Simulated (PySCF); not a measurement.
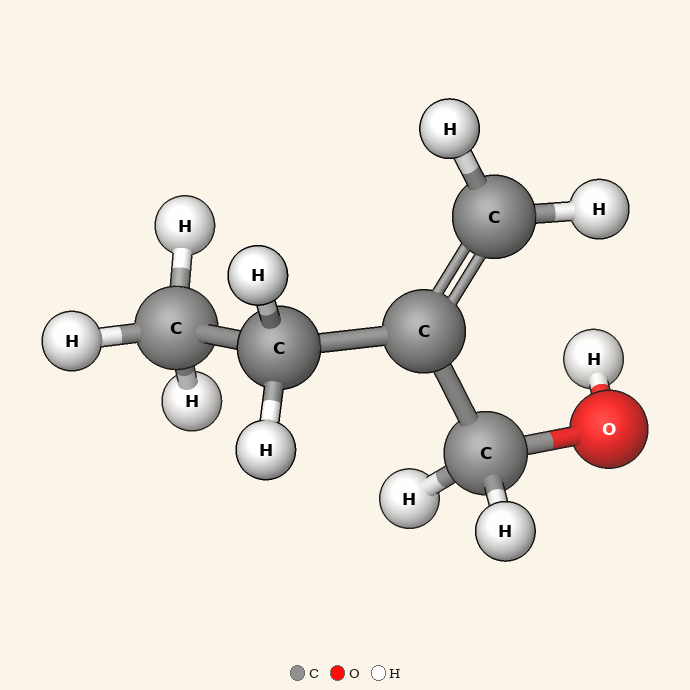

A ball-and-stick model of a molecule. Multiple sticks mark multiple bonds (one Kekulé form).

The geometry was computed by an optimisation with PBE0-D3(BJ)/def2-SVP. No frequency run is at hand to confirm it as a minimum.

Give the formula.

Answer. C5H10O, 16 atoms: 5 carbon, 10 hydrogen and 1 oxygen.

What is its SMILES?

Answer. C=C(CC)CO

Name some functional groups or characteristic bonds that it holds.

Answer. Among them: alcohol, alkene.

Which point group does it belong to?

Answer. C1.

Cost: the PBE0-D3(BJ)/def2-SVP geometry optimisation behind this (16 atoms in its input) needed 25 s of wall time on one thread (processor not recorded).
